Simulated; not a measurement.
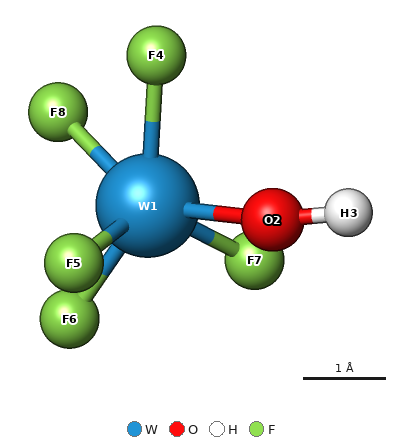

Figure 1. The starting structure (ball-and-stick view, seen at a tilt; atoms are numbered from 1 in the order of the input). Sticks mark near contacts. Bond lengths as drawn: F–W 1.83 to 1.99 Å, H–O 0.99 Å and O–W 1.95 Å.

**Run report: WHOF5, molecular dynamics (part 1 of 3)**

System: WHOF5.
Method: RKS B3LYP-D4/def2-SVP.

It belongs to a series of runs on one base structure; here: dynamics from the last frame of an earlier run. Figures and captions count atoms from 1; the log counts them from 0 in places.

## Input file
```yaml
crystal:
  periodic: [false, false, false]
  atoms:
    - { symbol: W, position_ang: [-0.074784, -0.028215, -0.035287] }
    - { symbol: O, position_ang: [0.2823, -0.201179, 1.872843] }
    - { symbol: H, position_ang: [0.597676, -0.600841, 2.718944] }
    - { symbol: F, position_ang: [1.823379, 0.200657, -0.129576] }
    - { symbol: F, position_ang: [-0.598825, 1.658628, 0.446715] }
    - { symbol: F, position_ang: [-1.727374, 0.16777, -0.790343] }
    - { symbol: F, position_ang: [-0.727221, -1.701958, 0.357596] }
    - { symbol: F, position_ang: [0.573971, -0.19862, -1.908154] }
basis:
  gaussian: { orbitals: def2-SVP }
hamiltonian:
  xc: b3lyp
  dispersion: d4
md:
  timestep: 0.5
  n_steps: 150
  ensemble: nvt_langevin
  temperature: 1000.0
  initial_velocities: maxwell_boltzmann
  seed: 882316
  friction: 0.01
```

Machine: 2 threads of Arm Neoverse V1, 24 GiB of memory available, shared host.

Command:
```bash
dft run input.yaml --threads 2 --pin off --max-ram 3072MiB --backend cpu --events-out ev --progress --plain --runs-dir out
```

## What the program printed
```
Engine: dft, aarch64-unknown-linux-gnu
Functional definition: B3LYP
  parameter a0 = 0.2
  parameter ax = 0.72
  parameter ac = 0.81
  exchange = (1 - a0 - ax)*slater_x + ax*b88_x + a0*exact_x
  correlation = (1 - ac)*vwn_rpa_c + ac*lyp_c
1249 factors; integrals over basis functions are off by at most 1.9e-4 eV
mean field evaluation 1: about -17448.3459 eV, gradient 1.0e2 eV
mean field evaluation 2: about -17205.2324 eV, gradient 3.2e2 eV
mean field evaluation 4: about -17465.9779 eV, gradient 2.8e1 eV
mean field evaluation 8: about -17467.2774 eV, gradient 1.5e-1 eV
mean field evaluation 16: about -17467.3677 eV, gradient 6.7e-4 eV
mean field -17467.36772184 eV, -641.9139239706 hartree, gradient 4.1e-5 eV, S^2 0.000000; 0 other end points of the search recorded, 0 dependent functions left out
the calculation of the forces begins
reference -17467.36803684 eV, -641.9139355465 hartree; 34, 34 occupied and 87, 87 virtual orbitals, 1249 factors
md step     0: t =     0.00 fs  T =   875.0 K  F+E_penalty+E_count = -17467.65159987 eV  E_kin = 0.904820 eV  (32 SCF iters)
these checks for a lower state are left out or cut short: starts, cluster_reference, orbital_swaps, neighbouring_geometries, increment
1249 factors; integrals over basis functions are off by at most 1.8e-4 eV
mean field -17467.32848003 eV, -641.9124818607 hartree, gradient 1.1e-5 eV, S^2 0.000000; 0 other end points of the search recorded, 0 dependent functions left out
the calculation of the forces begins
reference -17467.32879512 eV, -641.9124934400 hartree; 34, 34 occupied and 87, 87 virtual orbitals, 1249 factors
md step     1: t =     0.50 fs  T =   823.3 K  F+E_penalty+E_count = -17467.61201062 eV  E_kin = 0.851325 eV  (36 SCF iters, 13 dispersion substeps)
[... from here on the SCF iterations and repeated set-up lines of each step are left out, up to the last step ...]
md step     2: t =     1.00 fs  T =   776.7 K  F+E_penalty+E_count = -17467.57678915 eV  E_kin = 0.803196 eV  (35 SCF iters, 13 dispersion substeps)
md step     3: t =     1.50 fs  T =   761.9 K  F+E_penalty+E_count = -17467.54821327 eV  E_kin = 0.787876 eV  (35 SCF iters, 13 dispersion substeps)
md step     4: t =     2.00 fs  T =   751.2 K  F+E_penalty+E_count = -17467.52530364 eV  E_kin = 0.776787 eV  (36 SCF iters, 13 dispersion substeps)
md step     5: t =     2.50 fs  T =   684.6 K  F+E_penalty+E_count = -17467.50786637 eV  E_kin = 0.707952 eV  (35 SCF iters, 13 dispersion substeps)
md step     6: t =     3.00 fs  T =   678.2 K  F+E_penalty+E_count = -17467.49241606 eV  E_kin = 0.701363 eV  (35 SCF iters, 13 dispersion substeps)
md step     7: t =     3.50 fs  T =   760.0 K  F+E_penalty+E_count = -17467.47571003 eV  E_kin = 0.785879 eV  (35 SCF iters, 13 dispersion substeps)
md step     8: t =     4.00 fs  T =   798.0 K  F+E_penalty+E_count = -17467.45834985 eV  E_kin = 0.825218 eV  (35 SCF iters, 13 dispersion substeps)
md step     9: t =     4.50 fs  T =   751.2 K  F+E_penalty+E_count = -17467.44055770 eV  E_kin = 0.776778 eV  (36 SCF iters, 13 dispersion substeps)
md step    10: t =     5.00 fs  T =   712.2 K  F+E_penalty+E_count = -17467.42503303 eV  E_kin = 0.736469 eV  (35 SCF iters, 13 dispersion substeps)
md step    11: t =     5.50 fs  T =   721.9 K  F+E_penalty+E_count = -17467.41309208 eV  E_kin = 0.746494 eV  (36 SCF iters, 13 dispersion substeps)
md step    12: t =     6.00 fs  T =   722.7 K  F+E_penalty+E_count = -17467.40418432 eV  E_kin = 0.747363 eV  (35 SCF iters, 13 dispersion substeps)
md step    13: t =     6.50 fs  T =   760.1 K  F+E_penalty+E_count = -17467.39936386 eV  E_kin = 0.785987 eV  (35 SCF iters, 13 dispersion substeps)
md step    14: t =     7.00 fs  T =   764.2 K  F+E_penalty+E_count = -17467.39684319 eV  E_kin = 0.790241 eV  (35 SCF iters, 13 dispersion substeps)
md step    15: t =     7.50 fs  T =   763.4 K  F+E_penalty+E_count = -17467.39239209 eV  E_kin = 0.789436 eV  (35 SCF iters, 13 dispersion substeps)
md step    16: t =     8.00 fs  T =   789.9 K  F+E_penalty+E_count = -17467.38560541 eV  E_kin = 0.816843 eV  (35 SCF iters, 13 dispersion substeps)
md step    17: t =     8.50 fs  T =   774.8 K  F+E_penalty+E_count = -17467.37740801 eV  E_kin = 0.801230 eV  (35 SCF iters, 13 dispersion substeps)
md step    18: t =     9.00 fs  T =   754.3 K  F+E_penalty+E_count = -17467.37006347 eV  E_kin = 0.780042 eV  (33 SCF iters, 13 dispersion substeps)
md step    19: t =     9.50 fs  T =   789.4 K  F+E_penalty+E_count = -17467.36393942 eV  E_kin = 0.816283 eV  (34 SCF iters, 13 dispersion substeps)
md step    20: t =    10.00 fs  T =   782.5 K  F+E_penalty+E_count = -17467.36055023 eV  E_kin = 0.809202 eV  (34 SCF iters, 13 dispersion substeps)
md step    21: t =    10.50 fs  T =   755.9 K  F+E_penalty+E_count = -17467.36240781 eV  E_kin = 0.781641 eV  (34 SCF iters, 13 dispersion substeps)
md step    22: t =    11.00 fs  T =   745.7 K  F+E_penalty+E_count = -17467.36988278 eV  E_kin = 0.771142 eV  (34 SCF iters, 13 dispersion substeps)
md step    23: t =    11.50 fs  T =   757.2 K  F+E_penalty+E_count = -17467.37938078 eV  E_kin = 0.782970 eV  (35 SCF iters, 13 dispersion substeps)
md step    24: t =    12.00 fs  T =   736.7 K  F+E_penalty+E_count = -17467.38582751 eV  E_kin = 0.761849 eV  (34 SCF iters, 13 dispersion substeps)
md step    25: t =    12.50 fs  T =   723.3 K  F+E_penalty+E_count = -17467.38964797 eV  E_kin = 0.747947 eV  (34 SCF iters, 13 dispersion substeps)
md step    26: t =    13.00 fs  T =   725.8 K  F+E_penalty+E_count = -17467.39166196 eV  E_kin = 0.750578 eV  (34 SCF iters, 13 dispersion substeps)
md step    27: t =    13.50 fs  T =   737.9 K  F+E_penalty+E_count = -17467.39024535 eV  E_kin = 0.763061 eV  (35 SCF iters, 13 dispersion substeps)
md step    28: t =    14.00 fs  T =   726.4 K  F+E_penalty+E_count = -17467.38777228 eV  E_kin = 0.751125 eV  (34 SCF iters, 13 dispersion substeps)
md step    29: t =    14.50 fs  T =   704.9 K  F+E_penalty+E_count = -17467.38566102 eV  E_kin = 0.728918 eV  (34 SCF iters, 13 dispersion substeps)
md step    30: t =    15.00 fs  T =   718.3 K  F+E_penalty+E_count = -17467.38365906 eV  E_kin = 0.742758 eV  (34 SCF iters, 13 dispersion substeps)
md step    31: t =    15.50 fs  T =   727.9 K  F+E_penalty+E_count = -17467.37927579 eV  E_kin = 0.752742 eV  (34 SCF iters, 13 dispersion substeps)
md step    32: t =    16.00 fs  T =   760.1 K  F+E_penalty+E_count = -17467.36975740 eV  E_kin = 0.785996 eV  (34 SCF iters, 13 dispersion substeps)
md step    33: t =    16.50 fs  T =   688.0 K  F+E_penalty+E_count = -17467.35693310 eV  E_kin = 0.711482 eV  (34 SCF iters, 13 dispersion substeps)
md step    34: t =    17.00 fs  T =   750.1 K  F+E_penalty+E_count = -17467.34498694 eV  E_kin = 0.775617 eV  (34 SCF iters, 13 dispersion substeps)
md step    35: t =    17.50 fs  T =   710.6 K  F+E_penalty+E_count = -17467.33741428 eV  E_kin = 0.734858 eV  (34 SCF iters, 13 dispersion substeps)
md step    36: t =    18.00 fs  T =   718.3 K  F+E_penalty+E_count = -17467.33751672 eV  E_kin = 0.742795 eV  (35 SCF iters, 13 dispersion substeps)
md step    37: t =    18.50 fs  T =   730.3 K  F+E_penalty+E_count = -17467.34703227 eV  E_kin = 0.755217 eV  (34 SCF iters, 13 dispersion substeps)
md step    38: t =    19.00 fs  T =   751.0 K  F+E_penalty+E_count = -17467.36366237 eV  E_kin = 0.776597 eV  (33 SCF iters, 13 dispersion substeps)
md step    39: t =    19.50 fs  T =   811.2 K  F+E_penalty+E_count = -17467.38093933 eV  E_kin = 0.838848 eV  (34 SCF iters, 13 dispersion substeps)
md step    40: t =    20.00 fs  T =   805.6 K  F+E_penalty+E_count = -17467.39432933 eV  E_kin = 0.833045 eV  (34 SCF iters, 13 dispersion substeps)
md step    41: t =    20.50 fs  T =   790.1 K  F+E_penalty+E_count = -17467.40058330 eV  E_kin = 0.816987 eV  (34 SCF iters, 13 dispersion substeps)
md step    42: t =    21.00 fs  T =   803.6 K  F+E_penalty+E_count = -17467.39985310 eV  E_kin = 0.830945 eV  (34 SCF iters, 13 dispersion substeps)
md step    43: t =    21.50 fs  T =   843.1 K  F+E_penalty+E_count = -17467.40192401 eV  E_kin = 0.871800 eV  (34 SCF iters, 13 dispersion substeps)
md step    44: t =    22.00 fs  T =   775.9 K  F+E_penalty+E_count = -17467.41481720 eV  E_kin = 0.802298 eV  (34 SCF iters, 13 dispersion substeps)
md step    45: t =    22.50 fs  T =   848.5 K  F+E_penalty+E_count = -17467.43582101 eV  E_kin = 0.877410 eV  (34 SCF iters, 13 dispersion substeps)
md step    46: t =    23.00 fs  T =   854.0 K  F+E_penalty+E_count = -17467.46095772 eV  E_kin = 0.883057 eV  (34 SCF iters, 13 dispersion substeps)
md step    47: t =    23.50 fs  T =   865.2 K  F+E_penalty+E_count = -17467.48558198 eV  E_kin = 0.894635 eV  (34 SCF iters, 13 dispersion substeps)
md step    48: t =    24.00 fs  T =   891.9 K  F+E_penalty+E_count = -17467.50642593 eV  E_kin = 0.922260 eV  (34 SCF iters, 13 dispersion substeps)
md step    49: t =    24.50 fs  T =   913.2 K  F+E_penalty+E_count = -17467.52385335 eV  E_kin = 0.944273 eV  (34 SCF iters, 13 dispersion substeps)
md step    50: t =    25.00 fs  T =   865.0 K  F+E_penalty+E_count = -17467.53875420 eV  E_kin = 0.894511 eV  (34 SCF iters, 13 dispersion substeps)
md step    51: t =    25.50 fs  T =   925.7 K  F+E_penalty+E_count = -17467.55666387 eV  E_kin = 0.957267 eV  (34 SCF iters, 13 dispersion substeps)
md step    52: t =    26.00 fs  T =   982.7 K  F+E_penalty+E_count = -17467.58018636 eV  E_kin = 1.016217 eV  (34 SCF iters, 13 dispersion substeps)
md step    53: t =    26.50 fs  T =   937.6 K  F+E_penalty+E_count = -17467.60729162 eV  E_kin = 0.969559 eV  (34 SCF iters, 13 dispersion substeps)
md step    54: t =    27.00 fs  T =   996.8 K  F+E_penalty+E_count = -17467.63857245 eV  E_kin = 1.030738 eV  (34 SCF iters, 13 dispersion substeps)
md step    55: t =    27.50 fs  T =  1065.7 K  F+E_penalty+E_count = -17467.67292015 eV  E_kin = 1.102025 eV  (34 SCF iters, 13 dispersion substeps)
md step    56: t =    28.00 fs  T =  1094.7 K  F+E_penalty+E_count = -17467.70762091 eV  E_kin = 1.132034 eV  (34 SCF iters, 13 dispersion substeps)
md step    57: t =    28.50 fs  T =  1136.7 K  F+E_penalty+E_count = -17467.73906277 eV  E_kin = 1.175428 eV  (34 SCF iters, 13 dispersion substeps)
md step    58: t =    29.00 fs  T =  1178.4 K  F+E_penalty+E_count = -17467.76544276 eV  E_kin = 1.218574 eV  (32 SCF iters, 13 dispersion substeps)
md step    59: t =    29.50 fs  T =  1202.9 K  F+E_penalty+E_count = -17467.78784350 eV  E_kin = 1.243895 eV  (34 SCF iters, 15 dispersion substeps)
md step    60: t =    30.00 fs  T =  1146.0 K  F+E_penalty+E_count = -17467.80649996 eV  E_kin = 1.185017 eV  (34 SCF iters, 15 dispersion substeps)
md step    61: t =    30.50 fs  T =  1140.1 K  F+E_penalty+E_count = -17467.82769751 eV  E_kin = 1.178925 eV  (34 SCF iters, 15 dispersion substeps)
md step    62: t =    31.00 fs  T =  1230.3 K  F+E_penalty+E_count = -17467.85559874 eV  E_kin = 1.272214 eV  (34 SCF iters, 15 dispersion substeps)
md step    63: t =    31.50 fs  T =  1308.3 K  F+E_penalty+E_count = -17467.88709910 eV  E_kin = 1.352835 eV  (34 SCF iters, 15 dispersion substeps)
md step    64: t =    32.00 fs  T =  1299.8 K  F+E_penalty+E_count = -17467.91770086 eV  E_kin = 1.344073 eV  (34 SCF iters, 15 dispersion substeps)
md step    65: t =    32.50 fs  T =  1275.2 K  F+E_penalty+E_count = -17467.94123082 eV  E_kin = 1.318662 eV  (34 SCF iters, 15 dispersion substeps)
md step    66: t =    33.00 fs  T =  1315.0 K  F+E_penalty+E_count = -17467.95474901 eV  E_kin = 1.359862 eV  (34 SCF iters, 15 dispersion substeps)
md step    67: t =    33.50 fs  T =  1321.3 K  F+E_penalty+E_count = -17467.96111691 eV  E_kin = 1.366348 eV  (34 SCF iters, 15 dispersion substeps)
md step    68: t =    34.00 fs  T =  1381.3 K  F+E_penalty+E_count = -17467.96218136 eV  E_kin = 1.428357 eV  (34 SCF iters, 15 dispersion substeps)
md step    69: t =    34.50 fs  T =  1376.2 K  F+E_penalty+E_count = -17467.96318635 eV  E_kin = 1.423093 eV  (34 SCF iters, 15 dispersion substeps)
md step    70: t =    35.00 fs  T =  1424.6 K  F+E_penalty+E_count = -17467.96875710 eV  E_kin = 1.473111 eV  (34 SCF iters, 15 dispersion substeps)
md step    71: t =    35.50 fs  T =  1431.2 K  F+E_penalty+E_count = -17467.97852801 eV  E_kin = 1.479932 eV  (35 SCF iters, 15 dispersion substeps)
md step    72: t =    36.00 fs  T =  1500.1 K  F+E_penalty+E_count = -17467.99017051 eV  E_kin = 1.551200 eV  (34 SCF iters, 15 dispersion substeps)
md step    73: t =    36.50 fs  T =  1520.0 K  F+E_penalty+E_count = -17467.99708863 eV  E_kin = 1.571850 eV  (34 SCF iters, 15 dispersion substeps)
md step    74: t =    37.00 fs  T =  1487.7 K  F+E_penalty+E_count = -17467.99629415 eV  E_kin = 1.538371 eV  (34 SCF iters, 15 dispersion substeps)
md step    75: t =    37.50 fs  T =  1449.6 K  F+E_penalty+E_count = -17467.98591925 eV  E_kin = 1.499000 eV  (34 SCF iters, 15 dispersion substeps)
md step    76: t =    38.00 fs  T =  1300.9 K  F+E_penalty+E_count = -17467.96487507 eV  E_kin = 1.345211 eV  (34 SCF iters, 15 dispersion substeps)
md step    77: t =    38.50 fs  T =  1285.9 K  F+E_penalty+E_count = -17467.94001976 eV  E_kin = 1.329728 eV  (32 SCF iters, 15 dispersion substeps)
md step    78: t =    39.00 fs  T =  1271.4 K  F+E_penalty+E_count = -17467.91737519 eV  E_kin = 1.314697 eV  (34 SCF iters, 15 dispersion substeps)
md step    79: t =    39.50 fs  T =  1238.3 K  F+E_penalty+E_count = -17467.90059903 eV  E_kin = 1.280511 eV  (34 SCF iters, 15 dispersion substeps)
md step    80: t =    40.00 fs  T =  1170.6 K  F+E_penalty+E_count = -17467.89176803 eV  E_kin = 1.210534 eV  (34 SCF iters, 15 dispersion substeps)
md step    81: t =    40.50 fs  T =  1027.8 K  F+E_penalty+E_count = -17467.88515755 eV  E_kin = 1.062822 eV  (35 SCF iters, 15 dispersion substeps)
md step    82: t =    41.00 fs  T =  1077.4 K  F+E_penalty+E_count = -17467.87627925 eV  E_kin = 1.114116 eV  (35 SCF iters, 15 dispersion substeps)
md step    83: t =    41.50 fs  T =  1057.3 K  F+E_penalty+E_count = -17467.86007861 eV  E_kin = 1.093326 eV  (36 SCF iters, 15 dispersion substeps)
md step    84: t =    42.00 fs  T =  1057.3 K  F+E_penalty+E_count = -17467.83467118 eV  E_kin = 1.093283 eV  (35 SCF iters, 15 dispersion substeps)
md step    85: t =    42.50 fs  T =   993.2 K  F+E_penalty+E_count = -17467.80304997 eV  E_kin = 1.027100 eV  (35 SCF iters, 15 dispersion substeps)
md step    86: t =    43.00 fs  T =  1050.8 K  F+E_penalty+E_count = -17467.77012282 eV  E_kin = 1.086602 eV  (35 SCF iters, 15 dispersion substeps)
md step    87: t =    43.50 fs  T =  1026.2 K  F+E_penalty+E_count = -17467.74279728 eV  E_kin = 1.061139 eV  (37 SCF iters, 15 dispersion substeps)
md step    88: t =    44.00 fs  T =  1004.7 K  F+E_penalty+E_count = -17467.72710924 eV  E_kin = 1.038913 eV  (37 SCF iters, 15 dispersion substeps)
md step    89: t =    44.50 fs  T =   973.5 K  F+E_penalty+E_count = -17467.72389210 eV  E_kin = 1.006649 eV  (37 SCF iters, 15 dispersion substeps)
md step    90: t =    45.00 fs  T =   970.4 K  F+E_penalty+E_count = -17467.73173062 eV  E_kin = 1.003489 eV  (37 SCF iters, 15 dispersion substeps)
md step    91: t =    45.50 fs  T =   996.5 K  F+E_penalty+E_count = -17467.74241417 eV  E_kin = 1.030508 eV  (37 SCF iters, 15 dispersion substeps)
md step    92: t =    46.00 fs  T =  1033.8 K  F+E_penalty+E_count = -17467.74645150 eV  E_kin = 1.069057 eV  (35 SCF iters, 15 dispersion substeps)
md step    93: t =    46.50 fs  T =  1036.5 K  F+E_penalty+E_count = -17467.74007455 eV  E_kin = 1.071838 eV  (36 SCF iters, 15 dispersion substeps)
md step    94: t =    47.00 fs  T =  1075.4 K  F+E_penalty+E_count = -17467.72108435 eV  E_kin = 1.112070 eV  (35 SCF iters, 15 dispersion substeps)
md step    95: t =    47.50 fs  T =  1091.8 K  F+E_penalty+E_count = -17467.69766849 eV  E_kin = 1.128976 eV  (33 SCF iters, 15 dispersion substeps)
md step    96: t =    48.00 fs  T =  1006.5 K  F+E_penalty+E_count = -17467.68871377 eV  E_kin = 1.040810 eV  (37 SCF iters, 15 dispersion substeps)
md step    97: t =    48.50 fs  T =  1031.9 K  F+E_penalty+E_count = -17467.70854536 eV  E_kin = 1.067077 eV  (37 SCF iters, 17 dispersion substeps)
md step    98: t =    49.00 fs  T =  1052.1 K  F+E_penalty+E_count = -17467.75343124 eV  E_kin = 1.087983 eV  (37 SCF iters, 17 dispersion substeps)
md step    99: t =    49.50 fs  T =  1057.6 K  F+E_penalty+E_count = -17467.79598679 eV  E_kin = 1.093616 eV  (37 SCF iters, 17 dispersion substeps)
md step   100: t =    50.00 fs  T =  1134.9 K  F+E_penalty+E_count = -17467.81555882 eV  E_kin = 1.173619 eV  (37 SCF iters, 17 dispersion substeps)
md step   101: t =    50.50 fs  T =  1136.7 K  F+E_penalty+E_count = -17467.81157070 eV  E_kin = 1.175481 eV  (37 SCF iters, 17 dispersion substeps)
md step   102: t =    51.00 fs  T =  1144.4 K  F+E_penalty+E_count = -17467.80145077 eV  E_kin = 1.183364 eV  (37 SCF iters, 17 dispersion substeps)
md step   103: t =    51.50 fs  T =  1105.9 K  F+E_penalty+E_count = -17467.80512473 eV  E_kin = 1.143621 eV  (35 SCF iters, 17 dispersion substeps)
md step   104: t =    52.00 fs  T =  1195.0 K  F+E_penalty+E_count = -17467.83181161 eV  E_kin = 1.235740 eV  (36 SCF iters, 17 dispersion substeps)
md step   105: t =    52.50 fs  T =  1171.8 K  F+E_penalty+E_count = -17467.87954432 eV  E_kin = 1.211744 eV  (36 SCF iters, 17 dispersion substeps)
md step   106: t =    53.00 fs  T =  1289.0 K  F+E_penalty+E_count = -17467.94536848 eV  E_kin = 1.332915 eV  (36 SCF iters, 17 dispersion substeps)
md step   107: t =    53.50 fs  T =  1351.9 K  F+E_penalty+E_count = -17468.01544881 eV  E_kin = 1.397925 eV  (35 SCF iters, 17 dispersion substeps)
md step   108: t =    54.00 fs  T =  1404.6 K  F+E_penalty+E_count = -17468.07898963 eV  E_kin = 1.452452 eV  (35 SCF iters, 17 dispersion substeps)
md step   109: t =    54.50 fs  T =  1450.9 K  F+E_penalty+E_count = -17468.13132157 eV  E_kin = 1.500397 eV  (35 SCF iters, 17 dispersion substeps)
md step   110: t =    55.00 fs  T =  1432.9 K  F+E_penalty+E_count = -17468.16512610 eV  E_kin = 1.481750 eV  (35 SCF iters, 17 dispersion substeps)
md step   111: t =    55.50 fs  T =  1430.3 K  F+E_penalty+E_count = -17468.17944814 eV  E_kin = 1.479024 eV  (35 SCF iters, 17 dispersion substeps)
md step   112: t =    56.00 fs  T =  1451.3 K  F+E_penalty+E_count = -17468.18742746 eV  E_kin = 1.500781 eV  (35 SCF iters, 17 dispersion substeps)
md step   113: t =    56.50 fs  T =  1485.8 K  F+E_penalty+E_count = -17468.20771378 eV  E_kin = 1.536481 eV  (35 SCF iters, 17 dispersion substeps)
md step   114: t =    57.00 fs  T =  1459.5 K  F+E_penalty+E_count = -17468.24714001 eV  E_kin = 1.509271 eV  (33 SCF iters, 17 dispersion substeps)
md step   115: t =    57.50 fs  T =  1499.1 K  F+E_penalty+E_count = -17468.30797796 eV  E_kin = 1.550219 eV  (35 SCF iters, 17 dispersion substeps)
md step   116: t =    58.00 fs  T =  1654.6 K  F+E_penalty+E_count = -17468.37218037 eV  E_kin = 1.710990 eV  (35 SCF iters, 17 dispersion substeps)
md step   117: t =    58.50 fs  T =  1779.6 K  F+E_penalty+E_count = -17468.41621430 eV  E_kin = 1.840228 eV  (35 SCF iters, 17 dispersion substeps)
md step   118: t =    59.00 fs  T =  1919.4 K  F+E_penalty+E_count = -17468.43124423 eV  E_kin = 1.984812 eV  (35 SCF iters, 17 dispersion substeps)
md step   119: t =    59.50 fs  T =  1896.4 K  F+E_penalty+E_count = -17468.42091664 eV  E_kin = 1.961038 eV  (35 SCF iters, 17 dispersion substeps)
md step   120: t =    60.00 fs  T =  1865.3 K  F+E_penalty+E_count = -17468.39572516 eV  E_kin = 1.928837 eV  (35 SCF iters, 17 dispersion substeps)
md step   121: t =    60.50 fs  T =  1748.2 K  F+E_penalty+E_count = -17468.37654587 eV  E_kin = 1.807740 eV  (35 SCF iters, 17 dispersion substeps)
md step   122: t =    61.00 fs  T =  1669.5 K  F+E_penalty+E_count = -17468.37295654 eV  E_kin = 1.726360 eV  (35 SCF iters, 17 dispersion substeps)
md step   123: t =    61.50 fs  T =  1688.6 K  F+E_penalty+E_count = -17468.38368032 eV  E_kin = 1.746182 eV  (35 SCF iters, 17 dispersion substeps)
md step   124: t =    62.00 fs  T =  1672.2 K  F+E_penalty+E_count = -17468.40253701 eV  E_kin = 1.729159 eV  (35 SCF iters, 17 dispersion substeps)
md step   125: t =    62.50 fs  T =  1676.1 K  F+E_penalty+E_count = -17468.42067541 eV  E_kin = 1.733200 eV  (34 SCF iters, 17 dispersion substeps)
md step   126: t =    63.00 fs  T =  1748.8 K  F+E_penalty+E_count = -17468.42896234 eV  E_kin = 1.808420 eV  (34 SCF iters, 17 dispersion substeps)
```

Time and hardware: the B3LYP-D4/def2-SVP dynamics run behind this (8 atoms in its input) took 12 min of wall time on 2 threads of Arm Neoverse V1. The machine was shared with other jobs. The program was a development build.
